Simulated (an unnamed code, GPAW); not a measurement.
# A 9-layer slab of Cr(100): work function by functional and basis, part 2 of 4

Aim: the work function of both faces of a 9-layer slab of Cr(100), and its spread over functionals and bases.

GPAW 26.7.0 and the unnamed code; unnamed-code plane waves; slab in vacuum with a dipole correction, relaxation (the session's first sound run).

So far: Starting point; Relaxing the atoms.

### Step 2. Relaxing the atoms (continued)

The electrostatic potential energy of an electron (with the applied field's), less the Fermi level, planar mean oscillates, so the rows of the table below give means over windows of 1.43 Å about each position, cut where the curve ends. Its maxima inside the range that stand out by 2 % of the span (Å: eV): 8.7: -8.24, 10.2: -8.34, 11.6: -8.24, 13.0: -8.58, 14.5: -8.31, 15.9: -8.70, 17.3: -7.67, 18.8: -9.88. Its minima: 8.0: -11.0, 9.5: -11.4, 10.9: -11.3, 12.3: -11.3, 13.8: -11.3, 15.2: -11.3, 16.6: -11.2, 18.1: -11.5, 19.4: -11.2.

Table of electrostatic potential energy of an electron (with the applied field's), less the Fermi level, planar mean by z; means over each step:

```csv
z (Å),"electrostatic potential energy of an electron (with the applied field's), less the Fermi level, planar mean (eV)"
0.71,3.70
2.15,3.70
3.58,3.70
5.01,3.63
6.44,2.19
7.87,-8.41
9.30,-9.90
10.73,-9.86
12.16,-9.86
13.59,-9.95
15.02,-9.90
16.45,-9.90
17.88,-9.90
19.31,-9.79
20.74,1.06
22.17,3.60
23.60,3.71
25.03,3.72
26.46,3.72
```

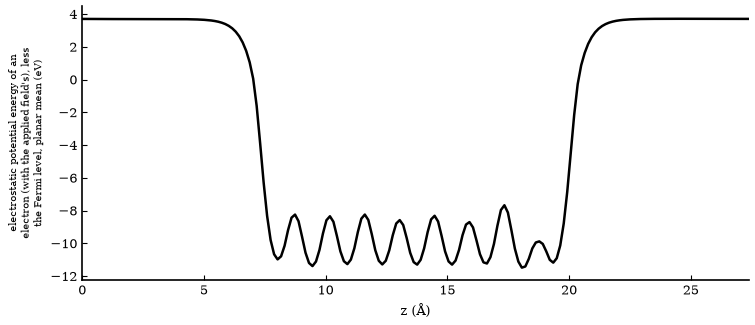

Electrostatic potential energy of an electron (with the applied field's), less the Fermi level, planar mean, plotted against z.

The valence density, planar mean (density) oscillates, so the rows of the table below give means over windows of 1.43 Å about each position, cut where the curve ends. Its maxima inside the range that stand out by 2 % of the span (Å: e/Å³): 8.0: 1.88, 9.5: 1.89, 10.9: 1.89, 12.3: 1.90, 13.8: 1.89, 15.2: 1.90, 16.6: 1.88, 18.1: 1.90, 19.4: 1.86. Its minima: 8.7: 0.521, 10.2: 0.515, 11.6: 0.516, 13.0: 0.534, 14.5: 0.519, 15.9: 0.546, 17.3: 0.476, 18.8: 0.630.

Valence density, planar mean against z; means over each step:

```csv
z (Å),density (e/Å³),rho spin (e/Å³)
2.15,3.4e-6,2.9e-6
3.58,7.8e-5,6.0e-5
5.01,0.00175,0.00112
6.44,0.0396,0.0195
7.87,1.08,0.215
9.30,1.17,-0.107
10.73,1.18,0.0850
12.16,1.18,-0.0801
13.59,1.18,0.0781
15.02,1.18,-0.0789
16.45,1.18,0.0884
17.88,1.17,-0.103
19.31,1.17,0.184
20.74,0.0856,0.0311
22.17,0.00296,0.00167
23.60,1.3e-4,9.5e-5
25.03,5.9e-6,4.8e-6
```

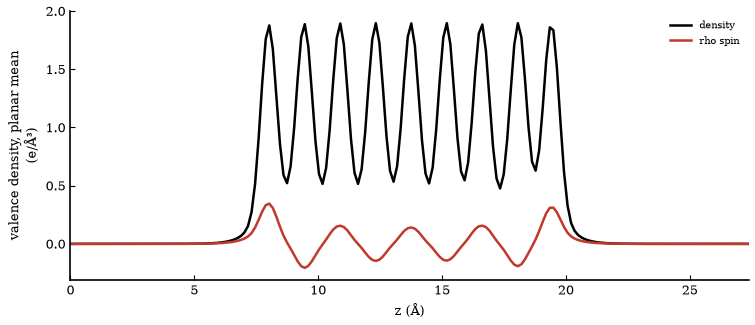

Valence density, planar mean against z.

Site moment by atom:

```csv
atom,site moment (μB)
Cr1,2.59
Cr2,-1.51
Cr3,1.18
Cr4,-1.10
Cr5,1.07
Cr6,-1.08
Cr7,1.19
Cr8,-1.40
Cr9,2.38
```

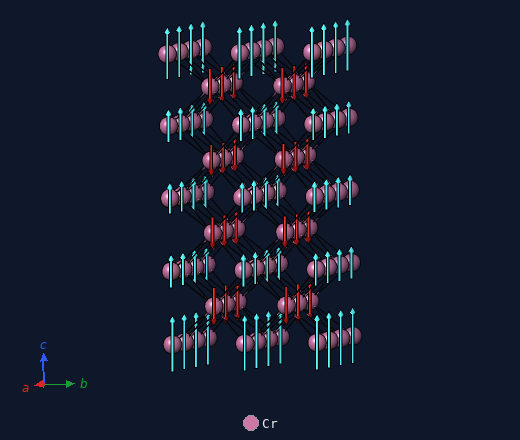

Site moment as arrows, the longest 2.59 μB. Up and down stand for the sign. Arrows give size and sign along the axis of quantisation, drawn up and down the page. Each arrow also spans its atom, so small moments look longer than they are. The two directions have two colours. 3×2×1 cells are drawn. Some periodic images of atoms are drawn too.

The relaxation lowered the energy of the cell by 0.0249 eV.

### Step 3. Plane waves, PBE

The work function is the vacuum plateau of the electrostatic potential less the Fermi level; a dipole layer lets the two faces have plateaus of their own.

This step: GPAW, PAW setups; slab in vacuum (GPAW 26.7.0).

run.py reads:

```python
import json
import numpy as np
from ase import Atoms
from gpaw import GPAW, PW

slab = Atoms(
    ['Cr', 'Cr', 'Cr', 'Cr', 'Cr', 'Cr', 'Cr', 'Cr', 'Cr'],
    positions=[
        [0.00000, 0.00000, 8.00000],
        [1.44000, 1.44000, 9.44000],
        [0.00000, 0.00000, 10.88000],
        [1.44000, 1.44000, 12.32000],
        [0.00000, 0.00000, 13.74148],
        [1.44000, 1.44000, 15.17855],
        [0.00000, 0.00000, 16.59180],
        [1.44000, 1.44000, 18.07265],
        [0.00000, 0.00000, 19.41794]],
    cell=[[2.88, 0.0, 0.0], [0.0, 2.88, 0.0], [0.0, 0.0, 27.52]],
    pbc=[True, True, False],
    magmoms=[2.0, -2.0, 2.0, -2.0, 2.0, -2.0, 2.0, -2.0, 2.0])

slab.calc = GPAW(mode=PW(400), xc='PBE', kpts={'size': (11, 11, 1), 'gamma': True},
                 occupations={'name': 'fermi-dirac', 'width': 0.1}, nbands='160%',
                 convergence={'density': 1e-05}, maxiter=200,
                 poissonsolver={'dipolelayer': 'xy'},
                 symmetry={'tolerance': 1e-3}, txt='slab.txt')
result = {}
energy = slab.get_potential_energy()
fermi = slab.calc.get_fermi_level()
v = slab.calc.get_electrostatic_potential().mean((0, 1)) - fermi
n = slab.calc.get_pseudo_density().mean((0, 1))
L = slab.cell[2, 2]
z = np.arange(len(v)) * L / len(v)
low, high = slab.positions[:, 2].min(), slab.positions[:, 2].max()
below, above = np.interp([low - 5.8, high + 5.8], z, v)
slopes = [np.interp(x, z, np.gradient(v, z)) for x in (low - 5.8, high + 5.8)]
eps = np.array([[slab.calc.get_eigenvalues(k, s) for k in range(len(slab.calc.get_ibz_k_points()))]
                for s in range(slab.calc.get_number_of_spins())]) - fermi
top, bottom = eps[eps < 0].max(), eps[eps > 0].min()
dipole = slab.get_dipole_moment()[2]
print(f'energy {energy:.4f} eV, Fermi level {fermi:.4f} eV, dipole {dipole:.5f} e A')
print(f'potential 5.8 A off the faces, from the Fermi level: lower {below:.4f} eV, upper {above:.4f} eV')
print(f'slope of the potential there: lower {slopes[0]:.5f}, upper {slopes[1]:.5f} eV/A')
print(f'nearest levels on the mesh: {top:.4f} and {bottom:.4f} eV')
print('magnetic moment', round(slab.get_magnetic_moment(), 3))
result.update(energy=energy, fermi=fermi, dipole=dipole, below=below, above=above, slopes=slopes, edges=[top, bottom],
              z=z.tolist(), v=v.tolist(), n=n.tolist(), positions=slab.positions.tolist(),
              forces=slab.get_forces(apply_constraint=False).tolist(), moments=slab.get_magnetic_moments().tolist())
json.dump(result, open('result.json', 'w'))
```

The run is started by

```bash
$ OMP_NUM_THREADS=1 OPENBLAS_NUM_THREADS=1 python run.py
```

Numbers of over 12 decimals in the logs are rounded to 6 here.

The log of the run:

```text
energy -81.3349 eV, Fermi level 3.2605 eV, dipole 0.00053 e A
potential 5.8 A off the faces, from the Fermi level: lower 3.6942 eV, upper 3.7123 eV
slope of the potential there: lower -0.00045, upper 0.00049 eV/A
nearest levels on the mesh: -0.0029 and 0.0015 eV
magnetic moment 4.024
```

This step gave:

```
dipole along the normal                    : 5.30e-4 e·Å
levels nearest the Fermi level on the mesh : -0.002900, 0.001471 eV from the Fermi level
upper work function                        : 3.712 eV
lower work function                        : 3.694 eV
sum of the site moments                    : 3.338 μB
```

The electrostatic potential energy of an electron (without an applied field's), less the Fermi level, planar mean oscillates, so the rows of the table below give means over windows of 1.4 Å about each position, cut where the curve ends. Its maxima inside the range that stand out by 2 % of the span (Å: eV): 8.7: -6.63, 10.2: -6.79, 11.6: -6.60, 13.0: -6.90, 14.5: -6.75, 15.9: -7.00, 17.3: -6.16, 18.7: -8.12. Its minima: 8.1: -14.9, 9.5: -15.5, 10.9: -15.3, 12.4: -15.3, 13.8: -15.4, 15.2: -15.4, 16.6: -15.3, 18.1: -15.6, 19.4: -15.1.

Table of electrostatic potential energy of an electron (without an applied field's), less the Fermi level, planar mean by z; means over each step:

```csv
z (Å),"electrostatic potential energy of an electron (without an applied field's), less the Fermi level, planar mean (eV)"
0.70,3.70
2.10,3.69
3.50,3.69
4.90,3.64
6.30,2.62
7.70,-8.72
9.10,-10.9
10.50,-10.8
11.90,-10.8
13.30,-10.9
14.70,-10.8
16.10,-11.0
17.50,-10.4
18.90,-11.7
20.30,-2.37
21.70,3.41
23.10,3.70
24.50,3.71
25.90,3.71
27.30,3.71
```

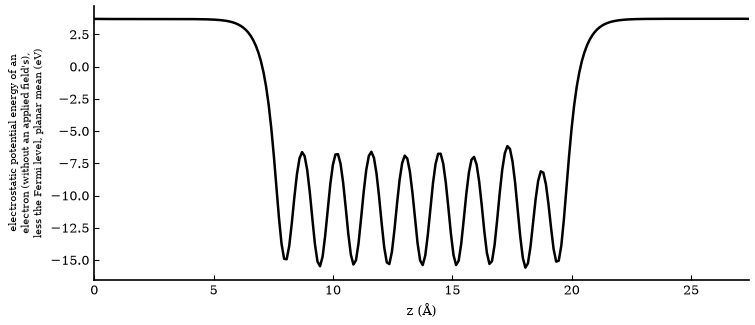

Electrostatic potential energy of an electron (without an applied field's), less the Fermi level, planar mean, plotted against z.

The pseudo valence density, planar mean oscillates, so the rows of the table below give means over windows of 1.5 Å about each position, cut where the curve ends. Its maxima inside the range that stand out by 2 % of the span (Å: e/Å³): 8.0: 0.596, 9.5: 0.612, 11.0: 0.605, 12.3: 0.611, 13.8: 0.618, 15.3: 0.608, 16.6: 0.614, 18.1: 0.618, 19.4: 0.607. Its minima: 8.6: 0.423, 10.1: 0.418, 11.6: 0.419, 13.1: 0.430, 14.4: 0.421, 15.9: 0.431, 17.4: 0.403, 18.7: 0.464.

The pseudo valence density, planar mean by z; means over each step:

```csv
z (Å),"pseudo valence density, planar mean (e/Å³)"
2.25,4.6e-6
3.75,1.2e-4
5.25,0.00310
6.75,0.0868
8.25,0.475
9.75,0.500
11.25,0.503
12.75,0.509
14.25,0.507
15.75,0.514
17.25,0.494
18.75,0.532
20.25,0.209
21.75,0.00760
23.25,2.9e-4
24.75,1.1e-5
```

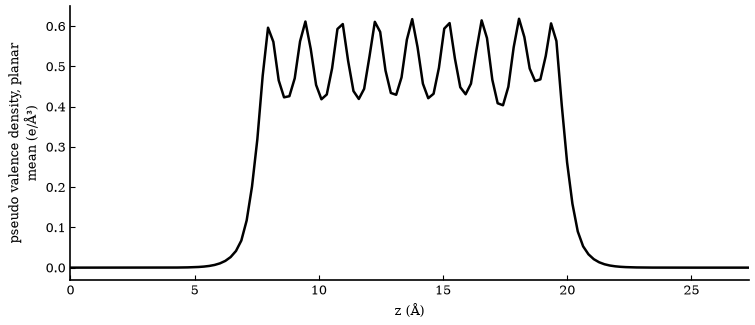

Pseudo valence density, planar mean, plotted against z.

Site moment by atom:

```csv
atom,site moment (μB)
Cr1,2.68
Cr2,-1.65
Cr3,1.34
Cr4,-1.28
Cr5,1.24
Cr6,-1.26
Cr7,1.35
Cr8,-1.56
Cr9,2.49
```

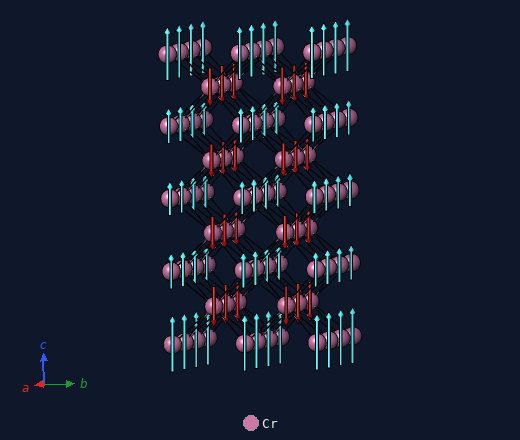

Site moment as arrows, the longest 2.68 μB. Up and down stand for the sign. Arrows give size and sign along the axis of quantisation, drawn up and down the page. The two directions have two colours. 3×2×1 cells are drawn. Some periodic images of atoms are drawn too.

Force by atom:

```csv
atom,x (eV/Å),y (eV/Å),z (eV/Å),size
Cr1,0.000,0.000,0.309,0.309
Cr2,0.000,0.000,-0.420,0.420
Cr3,0.000,0.000,0.104,0.104
Cr4,0.000,0.000,-0.053,0.053
Cr5,0.000,0.000,0.000,0.000
Cr6,0.000,0.000,0.000,0.000
Cr7,0.000,0.000,-0.031,0.031
Cr8,0.000,0.000,0.012,0.012
Cr9,0.000,0.000,0.079,0.079
```

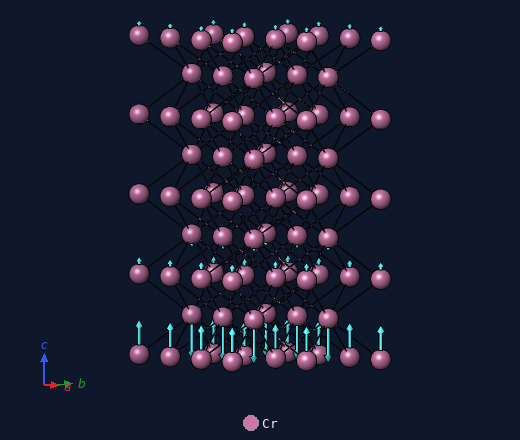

Force as arrows, the longest 0.420 eV/Å. 3×2×1 cells are drawn. Some periodic images of atoms are drawn too.

The potential is flat to 4.9e-4 eV/Å where it is read, so the vacuum is wide enough. The geometry is the other program's minimum; here the largest force on a free atom is 0.079 eV/Å.

### Step 4. Self-consistent run: xc = "RPBE"

The same geometry under RPBE, to see how far the functional moves the levels against the vacuum.

run.py: that of step 3 with these lines changed.

```diff
@@ -21,3 +21,3 @@
 
-slab.calc = GPAW(mode=PW(400), xc='PBE', kpts={'size': (11, 11, 1), 'gamma': True},
+slab.calc = GPAW(mode=PW(400), xc='RPBE', kpts={'size': (11, 11, 1), 'gamma': True},
                  occupations={'name': 'fermi-dirac', 'width': 0.1}, nbands='160%',
```

The log of the run:

```text
energy -76.8812 eV, Fermi level 3.3920 eV, dipole 0.00069 e A
potential 5.8 A off the faces, from the Fermi level: lower 3.5579 eV, upper 3.5725 eV
slope of the potential there: lower -0.00050, upper 0.00055 eV/A
nearest levels on the mesh: -0.0066 and 0.0216 eV
magnetic moment 4.062
```

Numbers from this step:

| Item | Value |
| --- | --- |
| dipole along the normal | 6.91e-4 e·Å |
| levels nearest the Fermi level on the mesh | -0.006605, 0.02157 eV from the Fermi level |
| upper work function | 3.572 eV |
| lower work function | 3.558 eV |
| sum of the site moments | 3.367 μB |

The electrostatic potential energy of an electron (without an applied field's), less the Fermi level, planar mean oscillates, so the rows of the table below give means over windows of 1.4 Å about each position, cut where the curve ends. Its maxima inside the range that stand out by 2 % of the span (Å: eV): 8.7: -6.77, 10.2: -6.93, 11.6: -6.74, 13.0: -7.04, 14.5: -6.89, 15.9: -7.14, 17.3: -6.30, 18.7: -8.26. Its minima: 8.1: -15.0, 9.5: -15.6, 10.9: -15.5, 12.4: -15.4, 13.8: -15.5, 15.2: -15.5, 16.6: -15.4, 18.1: -15.7, 19.4: -15.2.

Electrostatic potential energy of an electron (without an applied field's), less the Fermi level, planar mean against z; means over each step:

```csv
z (Å),"electrostatic potential energy of an electron (without an applied field's), less the Fermi level, planar mean (eV)"
0.70,3.56
2.10,3.56
3.50,3.55
4.90,3.50
6.30,2.48
7.70,-8.83
9.10,-11.0
10.50,-11.0
11.90,-10.9
13.30,-11.1
14.70,-10.9
16.10,-11.1
17.50,-10.5
18.90,-11.8
20.30,-2.50
21.70,3.26
23.10,3.56
24.50,3.57
25.90,3.57
27.30,3.57
```

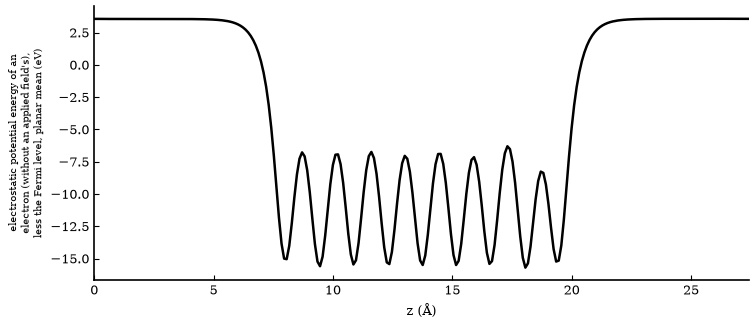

Electrostatic potential energy of an electron (without an applied field's), less the Fermi level, planar mean, plotted against z.

The pseudo valence density, planar mean oscillates, so the rows of the table below give means over windows of 1.5 Å about each position, cut where the curve ends. Its maxima inside the range that stand out by 2 % of the span (Å: e/Å³): 8.0: 0.598, 9.5: 0.614, 11.0: 0.607, 12.3: 0.613, 13.8: 0.619, 15.3: 0.609, 16.6: 0.616, 18.1: 0.620, 19.4: 0.608. Its minima: 8.6: 0.422, 10.1: 0.417, 11.6: 0.418, 13.1: 0.428, 14.4: 0.420, 15.9: 0.429, 17.4: 0.402, 18.7: 0.462.

Table of pseudo valence density, planar mean by z; means over each step:

```csv
z (Å),"pseudo valence density, planar mean (e/Å³)"
2.25,5.4e-6
3.75,1.3e-4
5.25,0.00308
6.75,0.0867
8.25,0.475
9.75,0.500
11.25,0.503
12.75,0.509
14.25,0.507
15.75,0.514
17.25,0.494
18.75,0.532
20.25,0.209
21.75,0.00754
23.25,3.1e-4
24.75,1.3e-5
```

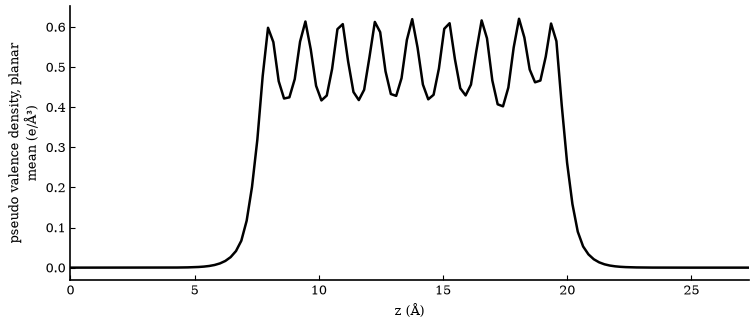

Pseudo valence density, planar mean, plotted against z.

Site moment by atom:

```csv
atom,site moment (μB)
Cr1,2.76
Cr2,-1.78
Cr3,1.48
Cr4,-1.43
Cr5,1.38
Cr6,-1.41
Cr7,1.48
Cr8,-1.69
Cr9,2.58
```

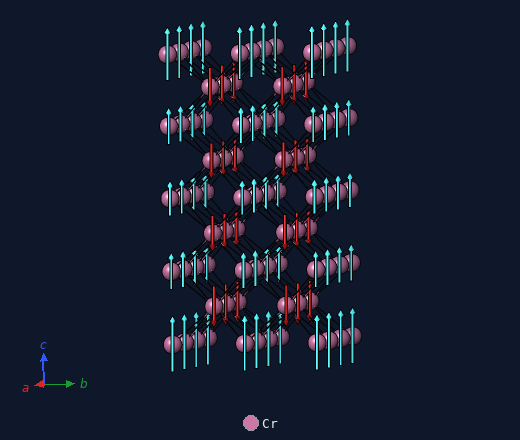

Site moment as arrows, the longest 2.76 μB. Up and down stand for the sign. Arrows give size and sign along the axis of quantisation, drawn up and down the page. The two directions have two colours. 3×2×1 cells are drawn. Some periodic images of atoms are drawn too.

Force by atom:

```csv
atom,x (eV/Å),y (eV/Å),z (eV/Å),size
Cr1,0.000,0.000,-0.104,0.104
Cr2,0.000,0.000,-0.400,0.400
Cr3,0.000,0.000,0.117,0.117
Cr4,0.000,0.000,-0.061,0.061
Cr5,0.000,0.000,0.007,0.007
Cr6,0.000,0.000,-0.003,0.003
Cr7,0.000,0.000,-0.031,0.031
Cr8,0.000,0.000,-0.036,0.036
Cr9,0.000,0.000,0.509,0.509
```

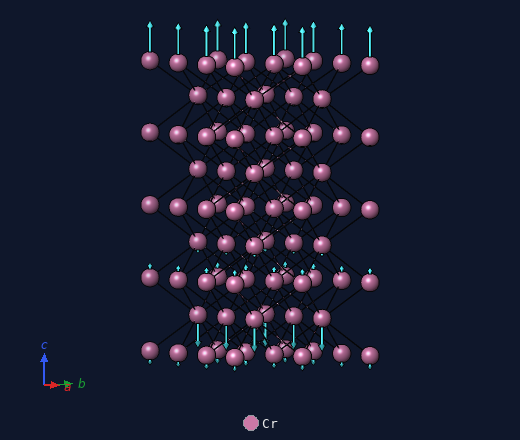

Force as arrows, the longest 0.509 eV/Å. 3×2×1 cells are drawn. Some periodic images of atoms are drawn too.

The upper face's work function is 3.572 eV, against 3.712 eV in the first plane-wave PBE run at this geometry.

### Step 5. Self-consistent run: xc = "LDA"

The same geometry under LDA, to see how far the functional moves the levels against the vacuum.

run.py: that of step 4 with these lines changed.

```diff
@@ -21,3 +21,3 @@
 
-slab.calc = GPAW(mode=PW(400), xc='RPBE', kpts={'size': (11, 11, 1), 'gamma': True},
+slab.calc = GPAW(mode=PW(400), xc='LDA', kpts={'size': (11, 11, 1), 'gamma': True},
                  occupations={'name': 'fermi-dirac', 'width': 0.1}, nbands='160%',
```

The log of the run:

```text
energy -89.9874 eV, Fermi level 2.9128 eV, dipole 0.00038 e A
potential 5.8 A off the faces, from the Fermi level: lower 4.0191 eV, upper 4.0411 eV
slope of the potential there: lower -0.00038, upper 0.00042 eV/A
nearest levels on the mesh: -0.0229 and 0.0005 eV
magnetic moment 3.853
```

Numbers from this step:

```yaml
dipole_along_the_normal: 3.77e-4 e·Å
levels_nearest_the_fermi_level_on_the_mesh: -0.02285, 4.88e-4 eV from the Fermi level
upper_work_function: 4.041 eV
lower_work_function: 4.019 eV
sum_of_the_site_moments: 3.186 μB
```

The electrostatic potential energy of an electron (without an applied field's), less the Fermi level, planar mean oscillates, so the rows of the table below give means over windows of 1.4 Å about each position, cut where the curve ends. Its maxima inside the range that stand out by 2 % of the span (Å: eV): 8.7: -6.20, 10.2: -6.37, 11.6: -6.20, 13.0: -6.50, 14.5: -6.35, 15.9: -6.60, 17.3: -5.75, 18.7: -7.68. Its minima: 8.1: -14.6, 9.5: -15.1, 10.9: -15.0, 12.4: -15.0, 13.8: -15.1, 15.2: -15.0, 16.6: -15.0, 18.1: -15.2, 19.4: -14.8.

Electrostatic potential energy of an electron (without an applied field's), less the Fermi level, planar mean against z; means over each step:

```csv
z (Å),"electrostatic potential energy of an electron (without an applied field's), less the Fermi level, planar mean (eV)"
0.70,4.02
2.10,4.02
3.50,4.02
4.90,3.97
6.30,2.95
7.70,-8.40
9.10,-10.5
10.50,-10.5
11.90,-10.4
13.30,-10.6
14.70,-10.4
16.10,-10.6
17.50,-10.0
18.90,-11.3
20.30,-2.05
21.70,3.74
23.10,4.03
24.50,4.04
25.90,4.04
27.30,4.04
```

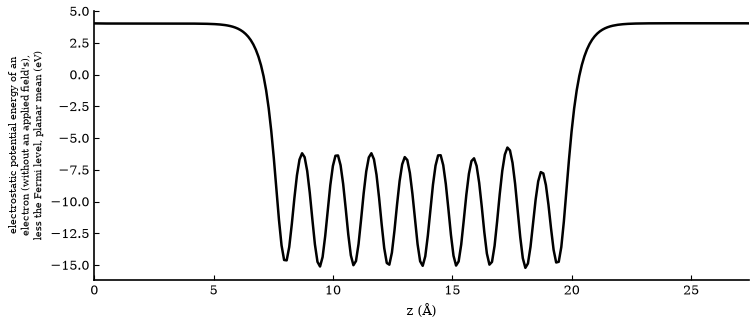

Electrostatic potential energy of an electron (without an applied field's), less the Fermi level, planar mean against z.

The upper face's work function is 4.041 eV, against 3.712 eV in the first plane-wave PBE run at this geometry.

(Part 2 of 4 ends here.)

[Logs are printed without paths, hosts, clocks, repeated set-up lines and the standing remarks that a program may print on its own settings, such as how far it seeks lower states.]

[Hosts, paths, dates, database ids (printed as entryN), source tags and the programs' standing remarks are cut or masked in the printed files.]
